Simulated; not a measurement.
Run report: AlN$_{3}$H$_{8}$, molecular dynamics (part 1 of 5)

AlN$_{3}$H$_{8}$, computed with RKS PBE-D4/def2-SVP.

It belongs to a series of runs on one base structure; here: dynamics from the highest image of the converged band. Figures and captions count atoms from 1; the log counts them from 0 in places.

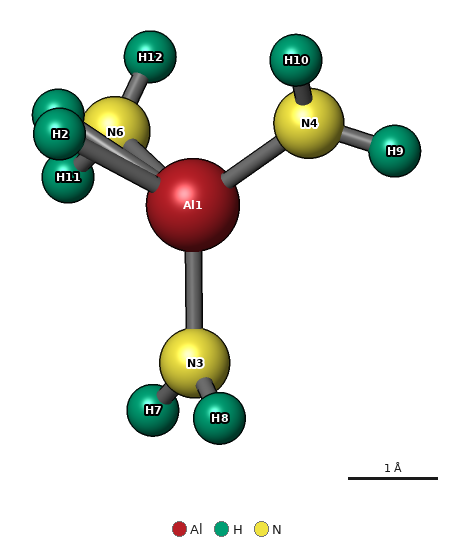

The input geometry (ball-and-stick view, seen at a tilt; atoms are numbered from 1 in the order of the input). Sticks mark near contacts.

## Input file
```yaml
crystal:
  periodic: [false, false, false]
  atoms:
    - { symbol: Al, position_ang: [-0.10215, 0.127208, 0.181344] }
    - { symbol: H, position_ang: [0.781666, -1.218813, 1.134233] }
    - { symbol: "N", position_ang: [0.536573, 1.798916, 0.297425] }
    - { symbol: "N", position_ang: [-1.815968, -0.28254, 0.526564] }
    - { symbol: H, position_ang: [0.981334, -1.372767, 0.14169] }
    - { symbol: "N", position_ang: [0.793808, -0.896791, -1.175322] }
    - { symbol: H, position_ang: [1.340378, 2.156771, -0.2225] }
    - { symbol: H, position_ang: [0.304406, 2.44652, 1.053213] }
    - { symbol: H, position_ang: [-2.58868, 0.369607, 0.37738] }
    - { symbol: H, position_ang: [-2.118623, -1.035301, 1.146826] }
    - { symbol: H, position_ang: [1.637242, -0.58109, -1.668578] }
    - { symbol: H, position_ang: [0.250012, -1.512021, -1.792178] }
basis:
  gaussian: { orbitals: def2-SVP }
hamiltonian:
  xc: pbe
  dispersion: d4
md:
  timestep: 0.5
  n_steps: 200
  ensemble: nve
  temperature: 300.0
  initial_velocities: maxwell_boltzmann
  seed: 8540
```

Run on 2 threads of Intel Xeon @ 2.90GHz (Ice Lake), 16 GiB of memory available, shared host.

Launch command:
```bash
dft run input.yaml --threads 2 --pin off --max-ram 3072MiB --backend cpu --events-out ev --progress --plain --runs-dir out
```

## What the program printed
```
Engine: dft, x86_64-unknown-linux-gnu
Functional definition: PBE
  parameter kappa = 0.804
  parameter beta = 0.06672455060314922
  exchange = pbe_x(kappa = kappa, mu = beta*pi^2/3)
  correlation = pbe_c(beta = beta)
1173 factors; their error is unknown
mean field evaluation 1: about -11161.1013 eV, gradient 1.1e2 eV
mean field evaluation 2: about -11089.3544 eV, gradient 1.8e2 eV
mean field evaluation 4: about -11183.6139 eV, gradient 7.1e0 eV
mean field evaluation 8: about -11183.7572 eV, gradient 1.4e-1 eV
mean field evaluation 16: about -11183.6999 eV, gradient 2.5e-4 eV
mean field -11183.69989019 eV, -410.9933903803 hartree, gradient 5.8e-5 eV, S^2 0.000000; 0 other end points of the search recorded, 0 dependent functions left out
the calculation of the forces begins
reference -11183.69993418 eV, -410.9933919971 hartree; 21, 21 occupied and 79, 79 virtual orbitals, 1173 factors
md step     0: t =     0.00 fs  T =   300.0 K  F+E_penalty+E_count = -11183.90196904 eV  E_kin = 0.387780 eV  conserved = -11183.51418904 eV  (27 SCF iters)
these checks for a lower state are left out or cut short: starts, cluster_reference, orbital_swaps, neighbouring_geometries, increment
1173 factors; their error is unknown
mean field -11183.69234404 eV, -410.9931130644 hartree, gradient 1.1e-5 eV, S^2 0.000000; 0 other end points of the search recorded, 0 dependent functions left out
the calculation of the forces begins
reference -11183.69238800 eV, -410.9931146800 hartree; 21, 21 occupied and 79, 79 virtual orbitals, 1173 factors
md step     1: t =     0.50 fs  T =   293.7 K  F+E_penalty+E_count = -11183.89366854 eV  E_kin = 0.379621 eV  conserved = -11183.51404748 eV  (31 SCF iters, 3 dispersion substeps)
[... from here on the SCF iterations and repeated set-up lines of each step are left out, up to the last step ...]
md step     2: t =     1.00 fs  T =   276.7 K  F+E_penalty+E_count = -11183.87127303 eV  E_kin = 0.357644 eV  conserved = -11183.51362945 eV  (31 SCF iters, 3 dispersion substeps)
md step     3: t =     1.50 fs  T =   254.0 K  F+E_penalty+E_count = -11183.84146481 eV  E_kin = 0.328363 eV  conserved = -11183.51310139 eV  (31 SCF iters, 3 dispersion substeps)
md step     4: t =     2.00 fs  T =   232.0 K  F+E_penalty+E_count = -11183.81258427 eV  E_kin = 0.299913 eV  conserved = -11183.51267093 eV  (30 SCF iters, 3 dispersion substeps)
md step     5: t =     2.50 fs  T =   215.8 K  F+E_penalty+E_count = -11183.79141101 eV  E_kin = 0.278918 eV  conserved = -11183.51249280 eV  (31 SCF iters, 3 dispersion substeps)
md step     6: t =     3.00 fs  T =   207.5 K  F+E_penalty+E_count = -11183.78081307 eV  E_kin = 0.268218 eV  conserved = -11183.51259543 eV  (30 SCF iters, 3 dispersion substeps)
md step     7: t =     3.50 fs  T =   206.1 K  F+E_penalty+E_count = -11183.77929945 eV  E_kin = 0.266415 eV  conserved = -11183.51288415 eV  (30 SCF iters, 3 dispersion substeps)
md step     8: t =     4.00 fs  T =   208.3 K  F+E_penalty+E_count = -11183.78244386 eV  E_kin = 0.269234 eV  conserved = -11183.51321018 eV  (29 SCF iters, 3 dispersion substeps)
md step     9: t =     4.50 fs  T =   210.2 K  F+E_penalty+E_count = -11183.78519180 eV  E_kin = 0.271750 eV  conserved = -11183.51344185 eV  (29 SCF iters, 3 dispersion substeps)
md step    10: t =     5.00 fs  T =   209.2 K  F+E_penalty+E_count = -11183.78396049 eV  E_kin = 0.270462 eV  conserved = -11183.51349806 eV  (29 SCF iters, 3 dispersion substeps)
md step    11: t =     5.50 fs  T =   204.7 K  F+E_penalty+E_count = -11183.77794130 eV  E_kin = 0.264582 eV  conserved = -11183.51335948 eV  (30 SCF iters, 3 dispersion substeps)
md step    12: t =     6.00 fs  T =   198.3 K  F+E_penalty+E_count = -11183.76936813 eV  E_kin = 0.256286 eV  conserved = -11183.51308214 eV  (31 SCF iters, 3 dispersion substeps)
md step    13: t =     6.50 fs  T =   193.2 K  F+E_penalty+E_count = -11183.76256265 eV  E_kin = 0.249763 eV  conserved = -11183.51280006 eV  (30 SCF iters, 3 dispersion substeps)
md step    14: t =     7.00 fs  T =   192.7 K  F+E_penalty+E_count = -11183.76179614 eV  E_kin = 0.249116 eV  conserved = -11183.51267984 eV  (31 SCF iters, 3 dispersion substeps)
md step    15: t =     7.50 fs  T =   198.0 K  F+E_penalty+E_count = -11183.76872669 eV  E_kin = 0.255900 eV  conserved = -11183.51282640 eV  (29 SCF iters, 3 dispersion substeps)
md step    16: t =     8.00 fs  T =   207.1 K  F+E_penalty+E_count = -11183.78084811 eV  E_kin = 0.267643 eV  conserved = -11183.51320497 eV  (29 SCF iters, 3 dispersion substeps)
md step    17: t =     8.50 fs  T =   215.4 K  F+E_penalty+E_count = -11183.79208501 eV  E_kin = 0.278435 eV  conserved = -11183.51365036 eV  (29 SCF iters, 3 dispersion substeps)
md step    18: t =     9.00 fs  T =   217.7 K  F+E_penalty+E_count = -11183.79536145 eV  E_kin = 0.281405 eV  conserved = -11183.51395632 eV  (28 SCF iters, 3 dispersion substeps)
md step    19: t =     9.50 fs  T =   210.3 K  F+E_penalty+E_count = -11183.78579586 eV  E_kin = 0.271820 eV  conserved = -11183.51397576 eV  (29 SCF iters, 3 dispersion substeps)
md step    20: t =    10.00 fs  T =   192.9 K  F+E_penalty+E_count = -11183.76299455 eV  E_kin = 0.249315 eV  conserved = -11183.51367959 eV  (31 SCF iters, 3 dispersion substeps)
md step    21: t =    10.50 fs  T =   168.9 K  F+E_penalty+E_count = -11183.73149839 eV  E_kin = 0.218329 eV  conserved = -11183.51316967 eV  (30 SCF iters, 3 dispersion substeps)
md step    22: t =    11.00 fs  T =   144.3 K  F+E_penalty+E_count = -11183.69917409 eV  E_kin = 0.186528 eV  conserved = -11183.51264648 eV  (30 SCF iters, 3 dispersion substeps)
md step    23: t =    11.50 fs  T =   125.1 K  F+E_penalty+E_count = -11183.67409115 eV  E_kin = 0.161765 eV  conserved = -11183.51232579 eV  (30 SCF iters, 3 dispersion substeps)
md step    24: t =    12.00 fs  T =   115.2 K  F+E_penalty+E_count = -11183.66119968 eV  E_kin = 0.148870 eV  conserved = -11183.51232956 eV  (31 SCF iters, 3 dispersion substeps)
md step    25: t =    12.50 fs  T =   114.4 K  F+E_penalty+E_count = -11183.66045688 eV  E_kin = 0.147835 eV  conserved = -11183.51262177 eV  (30 SCF iters, 3 dispersion substeps)
md step    26: t =    13.00 fs  T =   119.4 K  F+E_penalty+E_count = -11183.66734988 eV  E_kin = 0.154309 eV  conserved = -11183.51304132 eV  (30 SCF iters, 3 dispersion substeps)
md step    27: t =    13.50 fs  T =   125.3 K  F+E_penalty+E_count = -11183.67534561 eV  E_kin = 0.161947 eV  conserved = -11183.51339851 eV  (31 SCF iters, 3 dispersion substeps)
md step    28: t =    14.00 fs  T =   127.9 K  F+E_penalty+E_count = -11183.67884434 eV  E_kin = 0.165287 eV  conserved = -11183.51355697 eV  (31 SCF iters, 3 dispersion substeps)
md step    29: t =    14.50 fs  T =   125.2 K  F+E_penalty+E_count = -11183.67536089 eV  E_kin = 0.161896 eV  conserved = -11183.51346523 eV  (30 SCF iters, 3 dispersion substeps)
md step    30: t =    15.00 fs  T =   118.5 K  F+E_penalty+E_count = -11183.66637007 eV  E_kin = 0.153212 eV  conserved = -11183.51315812 eV  (31 SCF iters, 3 dispersion substeps)
md step    31: t =    15.50 fs  T =   111.4 K  F+E_penalty+E_count = -11183.65673838 eV  E_kin = 0.143985 eV  conserved = -11183.51275315 eV  (31 SCF iters, 3 dispersion substeps)
md step    32: t =    16.00 fs  T =   108.6 K  F+E_penalty+E_count = -11183.65282860 eV  E_kin = 0.140400 eV  conserved = -11183.51242909 eV  (31 SCF iters, 3 dispersion substeps)
md step    33: t =    16.50 fs  T =   114.0 K  F+E_penalty+E_count = -11183.65968707 eV  E_kin = 0.147327 eV  conserved = -11183.51236034 eV  (31 SCF iters, 3 dispersion substeps)
md step    34: t =    17.00 fs  T =   128.2 K  F+E_penalty+E_count = -11183.67837131 eV  E_kin = 0.165751 eV  conserved = -11183.51262061 eV  (32 SCF iters, 3 dispersion substeps)
md step    35: t =    17.50 fs  T =   148.3 K  F+E_penalty+E_count = -11183.70485070 eV  E_kin = 0.191722 eV  conserved = -11183.51312864 eV  (31 SCF iters, 3 dispersion substeps)
md step    36: t =    18.00 fs  T =   168.3 K  F+E_penalty+E_count = -11183.73127115 eV  E_kin = 0.217584 eV  conserved = -11183.51368668 eV  (31 SCF iters, 3 dispersion substeps)
md step    37: t =    18.50 fs  T =   181.8 K  F+E_penalty+E_count = -11183.74902321 eV  E_kin = 0.234942 eV  conserved = -11183.51408084 eV  (30 SCF iters, 3 dispersion substeps)
md step    38: t =    19.00 fs  T =   184.1 K  F+E_penalty+E_count = -11183.75212404 eV  E_kin = 0.237953 eV  conserved = -11183.51417140 eV  (30 SCF iters, 3 dispersion substeps)
md step    39: t =    19.50 fs  T =   174.5 K  F+E_penalty+E_count = -11183.73946512 eV  E_kin = 0.225527 eV  conserved = -11183.51393776 eV  (30 SCF iters, 3 dispersion substeps)
md step    40: t =    20.00 fs  T =   156.0 K  F+E_penalty+E_count = -11183.71506604 eV  E_kin = 0.201587 eV  conserved = -11183.51347889 eV  (30 SCF iters, 3 dispersion substeps)
md step    41: t =    20.50 fs  T =   134.1 K  F+E_penalty+E_count = -11183.68636548 eV  E_kin = 0.173394 eV  conserved = -11183.51297121 eV  (30 SCF iters, 3 dispersion substeps)
md step    42: t =    21.00 fs  T =   115.2 K  F+E_penalty+E_count = -11183.66144969 eV  E_kin = 0.148852 eV  conserved = -11183.51259733 eV  (31 SCF iters, 3 dispersion substeps)
md step    43: t =    21.50 fs  T =   103.5 K  F+E_penalty+E_count = -11183.64629278 eV  E_kin = 0.133823 eV  conserved = -11183.51246957 eV  (32 SCF iters, 3 dispersion substeps)
md step    44: t =    22.00 fs  T =   100.9 K  F+E_penalty+E_count = -11183.64301118 eV  E_kin = 0.130417 eV  conserved = -11183.51259394 eV  (31 SCF iters, 3 dispersion substeps)
md step    45: t =    22.50 fs  T =   105.9 K  F+E_penalty+E_count = -11183.64972056 eV  E_kin = 0.136828 eV  conserved = -11183.51289242 eV  (31 SCF iters, 3 dispersion substeps)
md step    46: t =    23.00 fs  T =   114.9 K  F+E_penalty+E_count = -11183.66175529 eV  E_kin = 0.148511 eV  conserved = -11183.51324437 eV  (32 SCF iters, 3 dispersion substeps)
md step    47: t =    23.50 fs  T =   123.9 K  F+E_penalty+E_count = -11183.67360876 eV  E_kin = 0.160090 eV  conserved = -11183.51351832 eV  (32 SCF iters, 3 dispersion substeps)
md step    48: t =    24.00 fs  T =   129.5 K  F+E_penalty+E_count = -11183.68102825 eV  E_kin = 0.167423 eV  conserved = -11183.51360568 eV  (31 SCF iters, 3 dispersion substeps)
md step    49: t =    24.50 fs  T =   130.9 K  F+E_penalty+E_count = -11183.68268189 eV  E_kin = 0.169211 eV  conserved = -11183.51347100 eV  (32 SCF iters, 3 dispersion substeps)
md step    50: t =    25.00 fs  T =   129.6 K  F+E_penalty+E_count = -11183.68065872 eV  E_kin = 0.167468 eV  conserved = -11183.51319050 eV  (32 SCF iters, 3 dispersion substeps)
md step    51: t =    25.50 fs  T =   128.7 K  F+E_penalty+E_count = -11183.67927450 eV  E_kin = 0.166342 eV  conserved = -11183.51293269 eV  (31 SCF iters, 3 dispersion substeps)
md step    52: t =    26.00 fs  T =   131.2 K  F+E_penalty+E_count = -11183.68244616 eV  E_kin = 0.169579 eV  conserved = -11183.51286685 eV  (32 SCF iters, 3 dispersion substeps)
md step    53: t =    26.50 fs  T =   137.6 K  F+E_penalty+E_count = -11183.69096001 eV  E_kin = 0.177910 eV  conserved = -11183.51305026 eV  (31 SCF iters, 3 dispersion substeps)
md step    54: t =    27.00 fs  T =   145.6 K  F+E_penalty+E_count = -11183.70154580 eV  E_kin = 0.188158 eV  conserved = -11183.51338811 eV  (31 SCF iters, 3 dispersion substeps)
md step    55: t =    27.50 fs  T =   150.7 K  F+E_penalty+E_count = -11183.70852898 eV  E_kin = 0.194826 eV  conserved = -11183.51370314 eV  (31 SCF iters, 3 dispersion substeps)
md step    56: t =    28.00 fs  T =   149.2 K  F+E_penalty+E_count = -11183.70673873 eV  E_kin = 0.192903 eV  conserved = -11183.51383617 eV  (31 SCF iters, 3 dispersion substeps)
md step    57: t =    28.50 fs  T =   139.5 K  F+E_penalty+E_count = -11183.69398068 eV  E_kin = 0.180271 eV  conserved = -11183.51370937 eV  (29 SCF iters, 3 dispersion substeps)
md step    58: t =    29.00 fs  T =   122.9 K  F+E_penalty+E_count = -11183.67220970 eV  E_kin = 0.158863 eV  conserved = -11183.51334630 eV  (31 SCF iters, 3 dispersion substeps)
md step    59: t =    29.50 fs  T =   103.9 K  F+E_penalty+E_count = -11183.64712359 eV  E_kin = 0.134259 eV  conserved = -11183.51286437 eV  (32 SCF iters, 3 dispersion substeps)
md step    60: t =    30.00 fs  T =    88.1 K  F+E_penalty+E_count = -11183.62628839 eV  E_kin = 0.113850 eV  conserved = -11183.51243877 eV  (32 SCF iters, 3 dispersion substeps)
md step    61: t =    30.50 fs  T =    80.6 K  F+E_penalty+E_count = -11183.61638129 eV  E_kin = 0.104148 eV  conserved = -11183.51223343 eV  (32 SCF iters, 3 dispersion substeps)
md step    62: t =    31.00 fs  T =    83.8 K  F+E_penalty+E_count = -11183.62064685 eV  E_kin = 0.108326 eV  conserved = -11183.51232073 eV  (32 SCF iters, 3 dispersion substeps)
md step    63: t =    31.50 fs  T =    96.8 K  F+E_penalty+E_count = -11183.63777215 eV  E_kin = 0.125126 eV  conserved = -11183.51264577 eV  (32 SCF iters, 3 dispersion substeps)
md step    64: t =    32.00 fs  T =   115.8 K  F+E_penalty+E_count = -11183.66271463 eV  E_kin = 0.149652 eV  conserved = -11183.51306248 eV  (31 SCF iters, 3 dispersion substeps)
md step    65: t =    32.50 fs  T =   135.8 K  F+E_penalty+E_count = -11183.68894713 eV  E_kin = 0.175535 eV  conserved = -11183.51341199 eV  (31 SCF iters, 3 dispersion substeps)
md step    66: t =    33.00 fs  T =   152.7 K  F+E_penalty+E_count = -11183.71093246 eV  E_kin = 0.197342 eV  conserved = -11183.51359066 eV  (30 SCF iters, 3 dispersion substeps)
md step    67: t =    33.50 fs  T =   164.1 K  F+E_penalty+E_count = -11183.72572645 eV  E_kin = 0.212140 eV  conserved = -11183.51358632 eV  (30 SCF iters, 3 dispersion substeps)
md step    68: t =    34.00 fs  T =   169.9 K  F+E_penalty+E_count = -11183.73304677 eV  E_kin = 0.219567 eV  conserved = -11183.51347996 eV  (31 SCF iters, 3 dispersion substeps)
md step    69: t =    34.50 fs  T =   170.7 K  F+E_penalty+E_count = -11183.73401123 eV  E_kin = 0.220641 eV  conserved = -11183.51337007 eV  (30 SCF iters, 3 dispersion substeps)
md step    70: t =    35.00 fs  T =   169.2 K  F+E_penalty+E_count = -11183.73210888 eV  E_kin = 0.218747 eV  conserved = -11183.51336198 eV  (30 SCF iters, 3 dispersion substeps)
md step    71: t =    35.50 fs  T =   168.2 K  F+E_penalty+E_count = -11183.73101149 eV  E_kin = 0.217385 eV  conserved = -11183.51362599 eV  (30 SCF iters, 3 dispersion substeps)
md step    72: t =    36.00 fs  T =   164.9 K  F+E_penalty+E_count = -11183.72707795 eV  E_kin = 0.213197 eV  conserved = -11183.51388131 eV  (30 SCF iters, 3 dispersion substeps)
md step    73: t =    36.50 fs  T =   157.2 K  F+E_penalty+E_count = -11183.71695437 eV  E_kin = 0.203158 eV  conserved = -11183.51379604 eV  (30 SCF iters, 3 dispersion substeps)
md step    74: t =    37.00 fs  T =   146.9 K  F+E_penalty+E_count = -11183.70310601 eV  E_kin = 0.189839 eV  conserved = -11183.51326677 eV  (30 SCF iters, 3 dispersion substeps)
md step    75: t =    37.50 fs  T =   140.4 K  F+E_penalty+E_count = -11183.69418070 eV  E_kin = 0.181516 eV  conserved = -11183.51266459 eV  (29 SCF iters, 3 dispersion substeps)
md step    76: t =    38.00 fs  T =   144.4 K  F+E_penalty+E_count = -11183.69927345 eV  E_kin = 0.186704 eV  conserved = -11183.51256929 eV  (29 SCF iters, 3 dispersion substeps)
md step    77: t =    38.50 fs  T =   159.9 K  F+E_penalty+E_count = -11183.71980504 eV  E_kin = 0.206710 eV  conserved = -11183.51309498 eV  (30 SCF iters, 3 dispersion substeps)
md step    78: t =    39.00 fs  T =   181.2 K  F+E_penalty+E_count = -11183.74797115 eV  E_kin = 0.234217 eV  conserved = -11183.51375421 eV  (31 SCF iters, 3 dispersion substeps)
md step    79: t =    39.50 fs  T =   200.7 K  F+E_penalty+E_count = -11183.77352569 eV  E_kin = 0.259455 eV  conserved = -11183.51407054 eV  (31 SCF iters, 3 dispersion substeps)
md step    80: t =    40.00 fs  T =   214.2 K  F+E_penalty+E_count = -11183.79085391 eV  E_kin = 0.276846 eV  conserved = -11183.51400804 eV  (31 SCF iters, 3 dispersion substeps)
md step    81: t =    40.50 fs  T =   221.8 K  F+E_penalty+E_count = -11183.80051701 eV  E_kin = 0.286696 eV  conserved = -11183.51382079 eV  (31 SCF iters, 3 dispersion substeps)
md step    82: t =    41.00 fs  T =   226.1 K  F+E_penalty+E_count = -11183.80608648 eV  E_kin = 0.292299 eV  conserved = -11183.51378748 eV  (31 SCF iters, 3 dispersion substeps)
md step    83: t =    41.50 fs  T =   226.1 K  F+E_penalty+E_count = -11183.80605909 eV  E_kin = 0.292270 eV  conserved = -11183.51378860 eV  (32 SCF iters, 3 dispersion substeps)
md step    84: t =    42.00 fs  T =   219.8 K  F+E_penalty+E_count = -11183.79785155 eV  E_kin = 0.284165 eV  conserved = -11183.51368663 eV  (31 SCF iters, 3 dispersion substeps)
md step    85: t =    42.50 fs  T =   208.8 K  F+E_penalty+E_count = -11183.78333421 eV  E_kin = 0.269905 eV  conserved = -11183.51342962 eV  (31 SCF iters, 3 dispersion substeps)
md step    86: t =    43.00 fs  T =   196.5 K  F+E_penalty+E_count = -11183.76693153 eV  E_kin = 0.253934 eV  conserved = -11183.51299754 eV  (31 SCF iters, 3 dispersion substeps)
md step    87: t =    43.50 fs  T =   188.1 K  F+E_penalty+E_count = -11183.75568077 eV  E_kin = 0.243194 eV  conserved = -11183.51248637 eV  (29 SCF iters, 3 dispersion substeps)
md step    88: t =    44.00 fs  T =   189.9 K  F+E_penalty+E_count = -11183.75761070 eV  E_kin = 0.245521 eV  conserved = -11183.51208947 eV  (30 SCF iters, 3 dispersion substeps)
md step    89: t =    44.50 fs  T =   206.2 K  F+E_penalty+E_count = -11183.77856684 eV  E_kin = 0.266525 eV  conserved = -11183.51204166 eV  (31 SCF iters, 3 dispersion substeps)
md step    90: t =    45.00 fs  T =   236.6 K  F+E_penalty+E_count = -11183.81834688 eV  E_kin = 0.305847 eV  conserved = -11183.51249992 eV  (29 SCF iters, 3 dispersion substeps)
md step    91: t =    45.50 fs  T =   275.0 K  F+E_penalty+E_count = -11183.86878925 eV  E_kin = 0.355422 eV  conserved = -11183.51336697 eV  (29 SCF iters, 3 dispersion substeps)
md step    92: t =    46.00 fs  T =   313.6 K  F+E_penalty+E_count = -11183.91994127 eV  E_kin = 0.405411 eV  conserved = -11183.51453068 eV  (30 SCF iters, 3 dispersion substeps)
md step    93: t =    46.50 fs  T =   342.6 K  F+E_penalty+E_count = -11183.95871529 eV  E_kin = 0.442800 eV  conserved = -11183.51591560 eV  (31 SCF iters, 3 dispersion substeps)
md step    94: t =    47.00 fs  T =   346.1 K  F+E_penalty+E_count = -11183.96386905 eV  E_kin = 0.447315 eV  conserved = -11183.51655377 eV  (30 SCF iters, 3 dispersion substeps)
md step    95: t =    47.50 fs  T =   319.7 K  F+E_penalty+E_count = -11183.92862869 eV  E_kin = 0.413204 eV  conserved = -11183.51542439 eV  (30 SCF iters, 3 dispersion substeps)
md step    96: t =    48.00 fs  T =   279.6 K  F+E_penalty+E_count = -11183.87407874 eV  E_kin = 0.361440 eV  conserved = -11183.51263917 eV  (29 SCF iters, 3 dispersion substeps)
md step    97: t =    48.50 fs  T =   257.6 K  F+E_penalty+E_count = -11183.84354336 eV  E_kin = 0.332970 eV  conserved = -11183.51057323 eV  (30 SCF iters, 3 dispersion substeps)
md step    98: t =    49.00 fs  T =   275.5 K  F+E_penalty+E_count = -11183.86752262 eV  E_kin = 0.356048 eV  conserved = -11183.51147448 eV  (30 SCF iters, 3 dispersion substeps)
md step    99: t =    49.50 fs  T =   324.1 K  F+E_penalty+E_count = -11183.93308808 eV  E_kin = 0.418972 eV  conserved = -11183.51411585 eV  (31 SCF iters, 3 dispersion substeps)
md step   100: t =    50.00 fs  T =   374.7 K  F+E_penalty+E_count = -11184.00026580 eV  E_kin = 0.484391 eV  conserved = -11183.51587491 eV  (30 SCF iters, 3 dispersion substeps)
md step   101: t =    50.50 fs  T =   405.0 K  F+E_penalty+E_count = -11184.03949862 eV  E_kin = 0.523487 eV  conserved = -11183.51601159 eV  (30 SCF iters, 3 dispersion substeps)
md step   102: t =    51.00 fs  T =   410.7 K  F+E_penalty+E_count = -11184.04613770 eV  E_kin = 0.530886 eV  conserved = -11183.51525193 eV  (29 SCF iters, 3 dispersion substeps)
```

Cost: the PBE-D4/def2-SVP dynamics run behind this (12 atoms in its input) took 4.1 min (wall time) on 2 threads of Intel Xeon Platinum 8375C (Ice Lake). The machine was shared, so the time is rough. The program was a development build.
